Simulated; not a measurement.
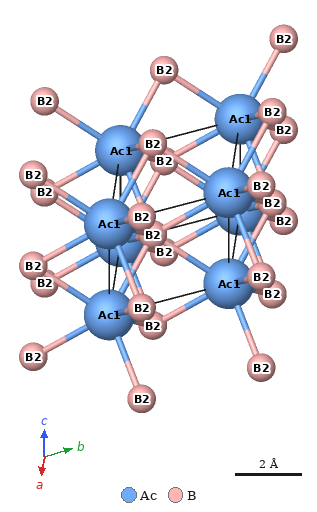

A crystal of AcB (built on the WC type), before the relaxation. Style: ball-and-stick. Shown: the cell of the calculation, from a free direction.

Computed with DFT PBEsol, scalar-relativistic, plane waves, PAW.

Input
```yaml
crystal:
  lattice:
    - [4.045437855, 0.0, 0.0]
    - [-2.0227189275, 3.5034519519, 0.0]
    - [0.0, 0.0, 3.3602539121]
  atoms:
    - { symbol: Ac, position: [0.0, 0.0, 0.0] }
    - { symbol: B, position: [0.6666666667, 0.3333333333, 0.5] }
basis:
  ecutwfc: 600
  ecutrho_ratio: 5
kpoints:
  mp_grid: { grid: [10, 10, 10] }
hamiltonian:
  xc: pbesol
scf:
  occupations: { method: gaussian, width: 0.05 }
output:
  forces: true
  stress: true
  eigenvalues: true
relax:
  f_tol: 0.01
  max_steps: 40
  cell: { stress_tol: 0.1, fix: [volume] }
```

Launched with:
```bash
dft run input.yaml --threads 4 --pin off --max-ram 4096MiB --backend cpu --events-out ev --progress --plain --runs-dir out
```

Question: Predict the outcome.

Answer: Over 1 accepted move (2 points after the start) the energy falls by 0.2 meV per atom. All forces vanish by symmetry, so only the cell relaxes. Pressure: 0.34 GPa at the start and 0.35 GPa at the end. At 1 point the geometry stayed and the basis and grid were re-selected for the new cell (energy shift of less than 0.05 meV per atom at most each time). The atoms keep their places relative to the cell (all moves are under 0.005 Å). The drawn cell changes at constant volume: a = b 4.045 → 4.033 Å (−0.3 %), c 3.360 → 3.382 Å (+0.6 %). Among the contacts that change: Ac1–Ac1 3.360 → 3.382 Å. The space group stays P-6m2 (No. 187). The run took 9.6 s on 4 threads of Arm Neoverse V2, with other jobs on the host, peak memory 0.55 GiB.

Step by step:

```json
{"step": "0", "E − E(0), meV/atom": "0.00", "pressure, GPa": "0.34", "note": ""}
{"step": "1", "E − E(0), meV/atom": "-0.23", "pressure, GPa": "0.35", "note": ""}
{"step": "2", "E − E(0), meV/atom": "-0.23", "pressure, GPa": "0.35", "note": "same geometry, new basis"}
```

The structure at the end:

```
Ac B
1.0
     4.03255    0.00000    0.00000
    -2.01627    3.49229    0.00000
     0.00000    0.00000    3.38177
Ac B
1 1
Direct
  0.00000 0.00000 0.00000
  0.66667 0.33333 0.50000
```
